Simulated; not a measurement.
## Run report: CH₇FGe, molecular dynamics (part 1 of 4)

CH₇FGe, computed with RKS PBE/def2-SVP.

It belongs to a series of runs on one base structure; here: dynamics from the highest image of the converged band. Figures and captions count atoms from 1; the log counts them from 0 in places.

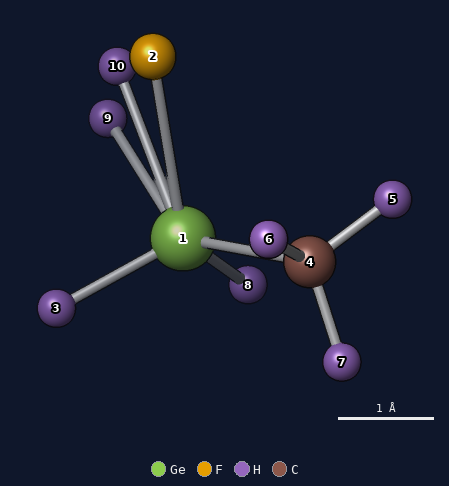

*The starting structure (ball-and-stick view, seen at a tilt; atoms are numbered from 1 in the order of the input). Sticks mark near contacts.*

Bond lengths as drawn: C–Ge 1.97 Å, C–H 1.11 Å, F–Ge 2.11 Å and Ge–H 1.55 to 1.96 Å.

Results in brief

| quantity | value |
| --- | --- |
| outcome | finished |
| mean temperature over the second half | 1411 K |
| trajectory | 200 steps, 100 fs |
| ensemble | nve |
| temperature in the input | 300.0 K |
| time step | 0.5 fs |
| potential energy (last step) | −60362.5057 eV |
| mean-field energy (last step) | −60362.5057 eV |
| largest force (length of the vector) (last step) | 5.745 eV/Å |
| hardware | 2 threads of Arm Neoverse V1, 24 GiB of memory available, shared host |
| wall time | 4.5 min (CPU time 8.7 min) |
| peak memory | 0.12 GiB |

Notes

So short a trajectory is not equilibrated.

Input
```yaml
crystal:
  periodic: [false, false, false]
  atoms:
    - { symbol: Ge, position_ang: [0.201297, -0.096987, -0.295395] }
    - { symbol: F, position_ang: [0.134774, 0.163734, 1.797324] }
    - { symbol: H, position_ang: [1.682027, 0.185539, -0.644189] }
    - { symbol: C, position_ang: [-0.93678, 1.503683, -0.394191] }
    - { symbol: H, position_ang: [-1.945878, 1.279541, 0.001016] }
    - { symbol: H, position_ang: [-0.499095, 2.333416, 0.190504] }
    - { symbol: H, position_ang: [-1.028181, 1.797494, -1.459767] }
    - { symbol: H, position_ang: [-0.44681, -1.144837, -1.257898] }
    - { symbol: H, position_ang: [0.60291, -1.601922, 0.733317] }
    - { symbol: H, position_ang: [0.440032, -0.944459, 1.457678] }
basis:
  gaussian: { orbitals: def2-SVP }
hamiltonian:
  xc: pbe
md:
  timestep: 0.5
  n_steps: 200
  ensemble: nve
  temperature: 300.0
  initial_velocities: maxwell_boltzmann
  seed: 8461
```

Launched with:
```bash
dft run input.yaml --threads 2 --pin off --max-ram 3072MiB --backend cpu --events-out ev --progress --plain --runs-dir out
```

Log
```
Engine: dft, aarch64-unknown-linux-gnu
Functional definition: PBE
  parameter kappa = 0.804
  parameter beta = 0.06672455060314922
  exchange = pbe_x(kappa = kappa, mu = beta*pi^2/3)
  correlation = pbe_c(beta = beta)
1063 factors; their error is unknown
mean field evaluation 1: about -60353.6590 eV, gradient 6.1e1 eV
mean field evaluation 2: about -60336.4560 eV, gradient 1.1e2 eV
mean field evaluation 4: about -60361.3830 eV, gradient 1.0e1 eV
mean field evaluation 8: about -60361.5783 eV, gradient 1.0e-1 eV
mean field evaluation 16: about -60361.5223 eV, gradient 9.3e-5 eV
mean field -60361.52227959 eV, -2218.2450292657 hartree, gradient 1.7e-5 eV, S^2 0.000000; 0 other end points of the search recorded, 0 dependent functions left out
the calculation of the forces begins
reference -60361.52231388 eV, -2218.2450305257 hartree; 27, 27 occupied and 68, 68 virtual orbitals, 1063 factors
md step     0: t =     0.00 fs  T =   300.0 K  F+E_penalty+E_count = -60361.52227959 eV  E_kin = 0.310224 eV  conserved = -60361.21205560 eV  (26 SCF iters)
these checks for a lower state are left out or cut short: starts, cluster_reference, orbital_swaps, neighbouring_geometries, increment
1063 factors; their error is unknown
mean field -60361.51604797 eV, -2218.2448002579 hartree, gradient 7.6e-6 eV, S^2 0.000000; 0 other end points of the search recorded, 0 dependent functions left out
the calculation of the forces begins
reference -60361.51608224 eV, -2218.2448015172 hartree; 27, 27 occupied and 68, 68 virtual orbitals, 1063 factors
md step     1: t =     0.50 fs  T =   294.0 K  F+E_penalty+E_count = -60361.51604797 eV  E_kin = 0.304056 eV  conserved = -60361.21199157 eV  (30 SCF iters)
[... from here on the SCF iterations and repeated set-up lines of each step are left out, up to the last step ...]
md step     2: t =     1.00 fs  T =   277.0 K  F+E_penalty+E_count = -60361.49819024 eV  E_kin = 0.286409 eV  conserved = -60361.21178085 eV  (30 SCF iters)
md step     3: t =     1.50 fs  T =   252.0 K  F+E_penalty+E_count = -60361.47205809 eV  E_kin = 0.260581 eV  conserved = -60361.21147717 eV  (29 SCF iters)
md step     4: t =     2.00 fs  T =   223.6 K  F+E_penalty+E_count = -60361.44242878 eV  E_kin = 0.231256 eV  conserved = -60361.21117280 eV  (29 SCF iters)
md step     5: t =     2.50 fs  T =   196.4 K  F+E_penalty+E_count = -60361.41407987 eV  E_kin = 0.203120 eV  conserved = -60361.21096033 eV  (28 SCF iters)
md step     6: t =     3.00 fs  T =   173.5 K  F+E_penalty+E_count = -60361.39035023 eV  E_kin = 0.179457 eV  conserved = -60361.21089357 eV  (28 SCF iters)
md step     7: t =     3.50 fs  T =   156.1 K  F+E_penalty+E_count = -60361.37233018 eV  E_kin = 0.161371 eV  conserved = -60361.21095913 eV  (28 SCF iters)
md step     8: t =     4.00 fs  T =   143.1 K  F+E_penalty+E_count = -60361.35905226 eV  E_kin = 0.147962 eV  conserved = -60361.21109041 eV  (29 SCF iters)
md step     9: t =     4.50 fs  T =   132.8 K  F+E_penalty+E_count = -60361.34848571 eV  E_kin = 0.137277 eV  conserved = -60361.21120847 eV  (29 SCF iters)
md step    10: t =     5.00 fs  T =   123.3 K  F+E_penalty+E_count = -60361.33874920 eV  E_kin = 0.127490 eV  conserved = -60361.21125887 eV  (29 SCF iters)
md step    11: t =     5.50 fs  T =   113.9 K  F+E_penalty+E_count = -60361.32897290 eV  E_kin = 0.117745 eV  conserved = -60361.21122793 eV  (29 SCF iters)
md step    12: t =     6.00 fs  T =   104.8 K  F+E_penalty+E_count = -60361.31954697 eV  E_kin = 0.108411 eV  conserved = -60361.21113632 eV  (31 SCF iters)
md step    13: t =     6.50 fs  T =    97.5 K  F+E_penalty+E_count = -60361.31182977 eV  E_kin = 0.100807 eV  conserved = -60361.21102295 eV  (30 SCF iters)
md step    14: t =     7.00 fs  T =    93.4 K  F+E_penalty+E_count = -60361.30755713 eV  E_kin = 0.096628 eV  conserved = -60361.21092891 eV  (30 SCF iters)
md step    15: t =     7.50 fs  T =    94.1 K  F+E_penalty+E_count = -60361.30819810 eV  E_kin = 0.097313 eV  conserved = -60361.21088539 eV  (30 SCF iters)
md step    16: t =     8.00 fs  T =   100.1 K  F+E_penalty+E_count = -60361.31443623 eV  E_kin = 0.103523 eV  conserved = -60361.21091354 eV  (30 SCF iters)
md step    17: t =     8.50 fs  T =   111.0 K  F+E_penalty+E_count = -60361.32584941 eV  E_kin = 0.114834 eV  conserved = -60361.21101503 eV  (26 SCF iters)
md step    18: t =     9.00 fs  T =   125.4 K  F+E_penalty+E_count = -60361.34085767 eV  E_kin = 0.129680 eV  conserved = -60361.21117762 eV  (30 SCF iters)
md step    19: t =     9.50 fs  T =   140.8 K  F+E_penalty+E_count = -60361.35693200 eV  E_kin = 0.145561 eV  conserved = -60361.21137142 eV  (30 SCF iters)
md step    20: t =    10.00 fs  T =   154.3 K  F+E_penalty+E_count = -60361.37107009 eV  E_kin = 0.159516 eV  conserved = -60361.21155409 eV  (30 SCF iters)
md step    21: t =    10.50 fs  T =   163.2 K  F+E_penalty+E_count = -60361.38047548 eV  E_kin = 0.168799 eV  conserved = -60361.21167678 eV  (30 SCF iters)
md step    22: t =    11.00 fs  T =   166.0 K  F+E_penalty+E_count = -60361.38332587 eV  E_kin = 0.171629 eV  conserved = -60361.21169643 eV  (30 SCF iters)
md step    23: t =    11.50 fs  T =   162.3 K  F+E_penalty+E_count = -60361.37943339 eV  E_kin = 0.167841 eV  conserved = -60361.21159196 eV  (30 SCF iters)
md step    24: t =    12.00 fs  T =   153.9 K  F+E_penalty+E_count = -60361.37054562 eV  E_kin = 0.159164 eV  conserved = -60361.21138114 eV  (30 SCF iters)
md step    25: t =    12.50 fs  T =   144.0 K  F+E_penalty+E_count = -60361.36004801 eV  E_kin = 0.148924 eV  conserved = -60361.21112413 eV  (30 SCF iters)
md step    26: t =    13.00 fs  T =   136.4 K  F+E_penalty+E_count = -60361.35200137 eV  E_kin = 0.141090 eV  conserved = -60361.21091137 eV  (30 SCF iters)
md step    27: t =    13.50 fs  T =   134.3 K  F+E_penalty+E_count = -60361.34974037 eV  E_kin = 0.138913 eV  conserved = -60361.21082691 eV  (30 SCF iters)
md step    28: t =    14.00 fs  T =   138.9 K  F+E_penalty+E_count = -60361.35458940 eV  E_kin = 0.143683 eV  conserved = -60361.21090602 eV  (30 SCF iters)
md step    29: t =    14.50 fs  T =   149.1 K  F+E_penalty+E_count = -60361.36532609 eV  E_kin = 0.154212 eV  conserved = -60361.21111444 eV  (30 SCF iters)
md step    30: t =    15.00 fs  T =   161.8 K  F+E_penalty+E_count = -60361.37869993 eV  E_kin = 0.167335 eV  conserved = -60361.21136465 eV  (30 SCF iters)
md step    31: t =    15.50 fs  T =   173.3 K  F+E_penalty+E_count = -60361.39075843 eV  E_kin = 0.179197 eV  conserved = -60361.21156141 eV  (30 SCF iters)
md step    32: t =    16.00 fs  T =   180.5 K  F+E_penalty+E_count = -60361.39832595 eV  E_kin = 0.186686 eV  conserved = -60361.21164028 eV  (30 SCF iters)
md step    33: t =    16.50 fs  T =   182.2 K  F+E_penalty+E_count = -60361.40001951 eV  E_kin = 0.188432 eV  conserved = -60361.21158737 eV  (30 SCF iters)
md step    34: t =    17.00 fs  T =   179.0 K  F+E_penalty+E_count = -60361.39651385 eV  E_kin = 0.185083 eV  conserved = -60361.21143083 eV  (29 SCF iters)
md step    35: t =    17.50 fs  T =   173.0 K  F+E_penalty+E_count = -60361.39015241 eV  E_kin = 0.178932 eV  conserved = -60361.21122021 eV  (27 SCF iters)
md step    36: t =    18.00 fs  T =   167.5 K  F+E_penalty+E_count = -60361.38419206 eV  E_kin = 0.173183 eV  conserved = -60361.21100911 eV  (29 SCF iters)
md step    37: t =    18.50 fs  T =   165.5 K  F+E_penalty+E_count = -60361.38196761 eV  E_kin = 0.171126 eV  conserved = -60361.21084177 eV  (28 SCF iters)
md step    38: t =    19.00 fs  T =   169.7 K  F+E_penalty+E_count = -60361.38618454 eV  E_kin = 0.175436 eV  conserved = -60361.21074849 eV  (28 SCF iters)
md step    39: t =    19.50 fs  T =   181.5 K  F+E_penalty+E_count = -60361.39844231 eV  E_kin = 0.187704 eV  conserved = -60361.21073797 eV  (28 SCF iters)
md step    40: t =    20.00 fs  T =   201.4 K  F+E_penalty+E_count = -60361.41905443 eV  E_kin = 0.208250 eV  conserved = -60361.21080402 eV  (28 SCF iters)
md step    41: t =    20.50 fs  T =   228.4 K  F+E_penalty+E_count = -60361.44714537 eV  E_kin = 0.236222 eV  conserved = -60361.21092380 eV  (29 SCF iters)
md step    42: t =    21.00 fs  T =   261.0 K  F+E_penalty+E_count = -60361.48099974 eV  E_kin = 0.269935 eV  conserved = -60361.21106454 eV  (28 SCF iters)
md step    43: t =    21.50 fs  T =   297.2 K  F+E_penalty+E_count = -60361.51856633 eV  E_kin = 0.307375 eV  conserved = -60361.21119180 eV  (29 SCF iters)
md step    44: t =    22.00 fs  T =   335.3 K  F+E_penalty+E_count = -60361.55799130 eV  E_kin = 0.346714 eV  conserved = -60361.21127732 eV  (29 SCF iters)
md step    45: t =    22.50 fs  T =   374.0 K  F+E_penalty+E_count = -60361.59805085 eV  E_kin = 0.386745 eV  conserved = -60361.21130621 eV  (28 SCF iters)
md step    46: t =    23.00 fs  T =   413.0 K  F+E_penalty+E_count = -60361.63837293 eV  E_kin = 0.427090 eV  conserved = -60361.21128257 eV  (28 SCF iters)
md step    47: t =    23.50 fs  T =   452.7 K  F+E_penalty+E_count = -60361.67936187 eV  E_kin = 0.468131 eV  conserved = -60361.21123108 eV  (28 SCF iters)
md step    48: t =    24.00 fs  T =   493.8 K  F+E_penalty+E_count = -60361.72179791 eV  E_kin = 0.510602 eV  conserved = -60361.21119640 eV  (29 SCF iters)
md step    49: t =    24.50 fs  T =   536.7 K  F+E_penalty+E_count = -60361.76618950 eV  E_kin = 0.554972 eV  conserved = -60361.21121727 eV  (29 SCF iters)
md step    50: t =    25.00 fs  T =   581.1 K  F+E_penalty+E_count = -60361.81219486 eV  E_kin = 0.600890 eV  conserved = -60361.21130441 eV  (28 SCF iters)
md step    51: t =    25.50 fs  T =   625.7 K  F+E_penalty+E_count = -60361.85847694 eV  E_kin = 0.647049 eV  conserved = -60361.21142755 eV  (28 SCF iters)
md step    52: t =    26.00 fs  T =   668.8 K  F+E_penalty+E_count = -60361.90316370 eV  E_kin = 0.691632 eV  conserved = -60361.21153154 eV  (28 SCF iters)
md step    53: t =    26.50 fs  T =   708.9 K  F+E_penalty+E_count = -60361.94467550 eV  E_kin = 0.733106 eV  conserved = -60361.21156924 eV  (28 SCF iters)
md step    54: t =    27.00 fs  T =   745.5 K  F+E_penalty+E_count = -60361.98243477 eV  E_kin = 0.770907 eV  conserved = -60361.21152793 eV  (28 SCF iters)
md step    55: t =    27.50 fs  T =   779.1 K  F+E_penalty+E_count = -60362.01708051 eV  E_kin = 0.805651 eV  conserved = -60361.21142917 eV  (26 SCF iters)
md step    56: t =    28.00 fs  T =   811.2 K  F+E_penalty+E_count = -60362.05017202 eV  E_kin = 0.838863 eV  conserved = -60361.21130871 eV  (28 SCF iters)
md step    57: t =    28.50 fs  T =   843.7 K  F+E_penalty+E_count = -60362.08367522 eV  E_kin = 0.872485 eV  conserved = -60361.21119062 eV  (29 SCF iters)
md step    58: t =    29.00 fs  T =   878.6 K  F+E_penalty+E_count = -60362.11959745 eV  E_kin = 0.908520 eV  conserved = -60361.21107755 eV  (29 SCF iters)
md step    59: t =    29.50 fs  T =   917.7 K  F+E_penalty+E_count = -60362.15991039 eV  E_kin = 0.948944 eV  conserved = -60361.21096646 eV  (29 SCF iters)
md step    60: t =    30.00 fs  T =   962.8 K  F+E_penalty+E_count = -60362.20651788 eV  E_kin = 0.995635 eV  conserved = -60361.21088254 eV  (29 SCF iters)
md step    61: t =    30.50 fs  T =  1015.3 K  F+E_penalty+E_count = -60362.26079198 eV  E_kin = 1.049899 eV  conserved = -60361.21089345 eV  (30 SCF iters)
md step    62: t =    31.00 fs  T =  1074.8 K  F+E_penalty+E_count = -60362.32252354 eV  E_kin = 1.111454 eV  conserved = -60361.21106925 eV  (28 SCF iters)
md step    63: t =    31.50 fs  T =  1138.7 K  F+E_penalty+E_count = -60362.38893479 eV  E_kin = 1.177533 eV  conserved = -60361.21140166 eV  (28 SCF iters)
md step    64: t =    32.00 fs  T =  1202.1 K  F+E_penalty+E_count = -60362.45486852 eV  E_kin = 1.243089 eV  conserved = -60361.21177943 eV  (28 SCF iters)
md step    65: t =    32.50 fs  T =  1259.6 K  F+E_penalty+E_count = -60362.51452097 eV  E_kin = 1.302476 eV  conserved = -60361.21204545 eV  (28 SCF iters)
md step    66: t =    33.00 fs  T =  1307.2 K  F+E_penalty+E_count = -60362.56382960 eV  E_kin = 1.351736 eV  conserved = -60361.21209378 eV  (28 SCF iters)
md step    67: t =    33.50 fs  T =  1344.4 K  F+E_penalty+E_count = -60362.60211107 eV  E_kin = 1.390193 eV  conserved = -60361.21191830 eV  (28 SCF iters)
md step    68: t =    34.00 fs  T =  1373.8 K  F+E_penalty+E_count = -60362.63217868 eV  E_kin = 1.420577 eV  conserved = -60361.21160158 eV  (28 SCF iters)
md step    69: t =    34.50 fs  T =  1400.1 K  F+E_penalty+E_count = -60362.65904469 eV  E_kin = 1.447765 eV  conserved = -60361.21128008 eV  (28 SCF iters)
md step    70: t =    35.00 fs  T =  1428.0 K  F+E_penalty+E_count = -60362.68779021 eV  E_kin = 1.476701 eV  conserved = -60361.21108947 eV  (28 SCF iters)
md step    71: t =    35.50 fs  T =  1460.5 K  F+E_penalty+E_count = -60362.72141986 eV  E_kin = 1.510302 eV  conserved = -60361.21111808 eV  (28 SCF iters)
md step    72: t =    36.00 fs  T =  1497.2 K  F+E_penalty+E_count = -60362.75953410 eV  E_kin = 1.548179 eV  conserved = -60361.21135492 eV  (28 SCF iters)
md step    73: t =    36.50 fs  T =  1534.5 K  F+E_penalty+E_count = -60362.79851538 eV  E_kin = 1.586827 eV  conserved = -60361.21168813 eV  (28 SCF iters)
md step    74: t =    37.00 fs  T =  1567.9 K  F+E_penalty+E_count = -60362.83326475 eV  E_kin = 1.621310 eV  conserved = -60361.21195445 eV  (26 SCF iters)
md step    75: t =    37.50 fs  T =  1593.4 K  F+E_penalty+E_count = -60362.85969342 eV  E_kin = 1.647662 eV  conserved = -60361.21203184 eV  (28 SCF iters)
md step    76: t =    38.00 fs  T =  1609.8 K  F+E_penalty+E_count = -60362.87656828 eV  E_kin = 1.664651 eV  conserved = -60361.21191679 eV  (27 SCF iters)
md step    77: t =    38.50 fs  T =  1618.7 K  F+E_penalty+E_count = -60362.88554699 eV  E_kin = 1.673817 eV  conserved = -60361.21172998 eV  (27 SCF iters)
md step    78: t =    39.00 fs  T =  1622.5 K  F+E_penalty+E_count = -60362.88940955 eV  E_kin = 1.677795 eV  conserved = -60361.21161465 eV  (27 SCF iters)
md step    79: t =    39.50 fs  T =  1623.0 K  F+E_penalty+E_count = -60362.88994967 eV  E_kin = 1.678329 eV  conserved = -60361.21162034 eV  (27 SCF iters)
md step    80: t =    40.00 fs  T =  1620.3 K  F+E_penalty+E_count = -60362.88720025 eV  E_kin = 1.675513 eV  conserved = -60361.21168687 eV  (27 SCF iters)
md step    81: t =    40.50 fs  T =  1613.6 K  F+E_penalty+E_count = -60362.88027064 eV  E_kin = 1.668541 eV  conserved = -60361.21173007 eV  (28 SCF iters)
md step    82: t =    41.00 fs  T =  1602.3 K  F+E_penalty+E_count = -60362.86860804 eV  E_kin = 1.656892 eV  conserved = -60361.21171640 eV  (28 SCF iters)
md step    83: t =    41.50 fs  T =  1586.8 K  F+E_penalty+E_count = -60362.85251307 eV  E_kin = 1.640837 eV  conserved = -60361.21167579 eV  (29 SCF iters)
md step    84: t =    42.00 fs  T =  1567.6 K  F+E_penalty+E_count = -60362.83271946 eV  E_kin = 1.621060 eV  conserved = -60361.21165946 eV  (28 SCF iters)
md step    85: t =    42.50 fs  T =  1545.3 K  F+E_penalty+E_count = -60362.80962392 eV  E_kin = 1.597926 eV  conserved = -60361.21169776 eV  (29 SCF iters)
md step    86: t =    43.00 fs  T =  1519.2 K  F+E_penalty+E_count = -60362.78280294 eV  E_kin = 1.571021 eV  conserved = -60361.21178241 eV  (28 SCF iters)
md step    87: t =    43.50 fs  T =  1488.5 K  F+E_penalty+E_count = -60362.75113309 eV  E_kin = 1.539266 eV  conserved = -60361.21186716 eV  (29 SCF iters)
md step    88: t =    44.00 fs  T =  1452.1 K  F+E_penalty+E_count = -60362.71352009 eV  E_kin = 1.501639 eV  conserved = -60361.21188089 eV  (28 SCF iters)
md step    89: t =    44.50 fs  T =  1410.2 K  F+E_penalty+E_count = -60362.67000809 eV  E_kin = 1.458252 eV  conserved = -60361.21175645 eV  (28 SCF iters)
md step    90: t =    45.00 fs  T =  1364.8 K  F+E_penalty+E_count = -60362.62279667 eV  E_kin = 1.411322 eV  conserved = -60361.21147482 eV  (29 SCF iters)
md step    91: t =    45.50 fs  T =  1320.4 K  F+E_penalty+E_count = -60362.57646660 eV  E_kin = 1.365357 eV  conserved = -60361.21110984 eV  (28 SCF iters)
md step    92: t =    46.00 fs  T =  1282.2 K  F+E_penalty+E_count = -60362.53676989 eV  E_kin = 1.325941 eV  conserved = -60361.21082849 eV  (27 SCF iters)
md step    93: t =    46.50 fs  T =  1254.5 K  F+E_penalty+E_count = -60362.50806931 eV  E_kin = 1.297269 eV  conserved = -60361.21080036 eV  (25 SCF iters)
md step    94: t =    47.00 fs  T =  1237.5 K  F+E_penalty+E_count = -60362.49079077 eV  E_kin = 1.279723 eV  conserved = -60361.21106788 eV  (28 SCF iters)
md step    95: t =    47.50 fs  T =  1227.5 K  F+E_penalty+E_count = -60362.48082046 eV  E_kin = 1.269329 eV  conserved = -60361.21149100 eV  (27 SCF iters)
md step    96: t =    48.00 fs  T =  1218.2 K  F+E_penalty+E_count = -60362.47160558 eV  E_kin = 1.259763 eV  conserved = -60361.21184256 eV  (27 SCF iters)
md step    97: t =    48.50 fs  T =  1204.6 K  F+E_penalty+E_count = -60362.45759167 eV  E_kin = 1.245634 eV  conserved = -60361.21195805 eV  (28 SCF iters)
md step    98: t =    49.00 fs  T =  1184.6 K  F+E_penalty+E_count = -60362.43677942 eV  E_kin = 1.224966 eV  conserved = -60361.21181310 eV  (27 SCF iters)
md step    99: t =    49.50 fs  T =  1160.2 K  F+E_penalty+E_count = -60362.41119864 eV  E_kin = 1.199702 eV  conserved = -60361.21149637 eV  (29 SCF iters)
md step   100: t =    50.00 fs  T =  1135.8 K  F+E_penalty+E_count = -60362.38561957 eV  E_kin = 1.174482 eV  conserved = -60361.21113769 eV  (28 SCF iters)
md step   101: t =    50.50 fs  T =  1116.6 K  F+E_penalty+E_count = -60362.36554902 eV  E_kin = 1.154699 eV  conserved = -60361.21085043 eV  (29 SCF iters)
md step   102: t =    51.00 fs  T =  1107.0 K  F+E_penalty+E_count = -60362.35544145 eV  E_kin = 1.144741 eV  conserved = -60361.21070069 eV  (28 SCF iters)
```
